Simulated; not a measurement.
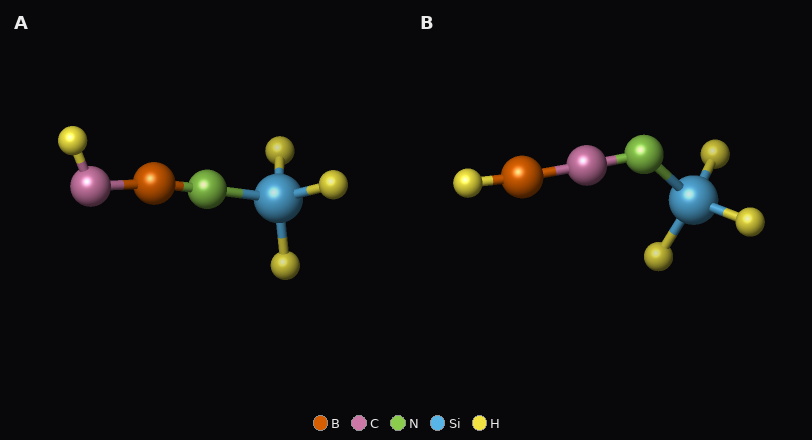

2 stationary structures of one formula. Geometries: PBE0-D4/def2-TZVP. Electronic energies: RHF-CCSD(T) (frozen core)/def2-TZVPP, without zero-point energy. No frequency run is at hand to confirm each as a minimum. Each is one conformer, not always the lowest.

> Which is lowest in energy, and by how much?

B is lowest (Cs); A lies 0.102 eV above it.

Give E(B) − E(A) in eV at these levels too: ωB97M-V/def2-TZVPP; RHF-CCSD(T) (frozen core)/def2-TZVPP; r2SCAN-D4/def2-TZVPP; B3LYP-D4/def2-TZVPP; PBE-D4/def2-TZVPP; PBE0-D4/def2-TZVPP.

```
                               level  E(B) − E(A) (eV)
                  ωB97M-V/def2-TZVPP            −0.158
RHF-CCSD(T) (frozen core)/def2-TZVPP            −0.102
                r2SCAN-D4/def2-TZVPP            −0.191
                 B3LYP-D4/def2-TZVPP            −0.145
                   PBE-D4/def2-TZVPP            −0.256
                  PBE0-D4/def2-TZVPP            −0.247
```

Timing: 12 timed runs behind this (inputs of 8 atoms) took 2.1 to 57 s of wall time each (median 4.8 s), on 2 threads of Arm Neoverse V1. The hosts were shared with other jobs. The program was a development build.
